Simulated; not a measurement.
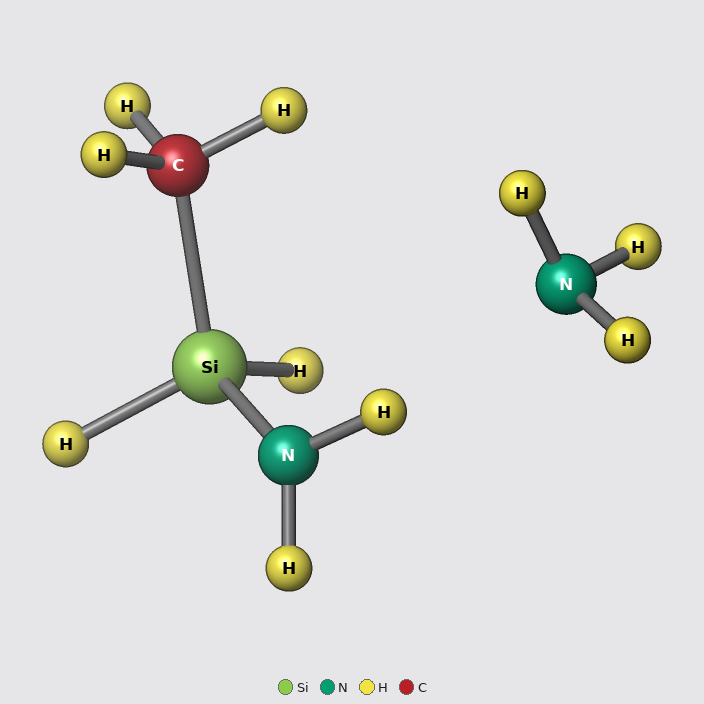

Figure made from data computed with an electronic-structure code.

The picture shows a molecular structure as a ball-and-stick model. Every bond is drawn as one stick, whatever its order.

Description:

Formula CH10N2Si. Judged by distances it falls into 2 fragments: CH7NSi, NH3. The point group is C1. Coordination, clear cases only: 1 Si tetrahedral; 1 N trigonal pyramidal; 1 C tetrahedral.

The PBE0-D4/def2-TZVP run behind this (14 atoms in its input) needed 82 s (wall time) on 8 threads of Arm Neoverse V1. The host was shared with other jobs. The program was a development build.
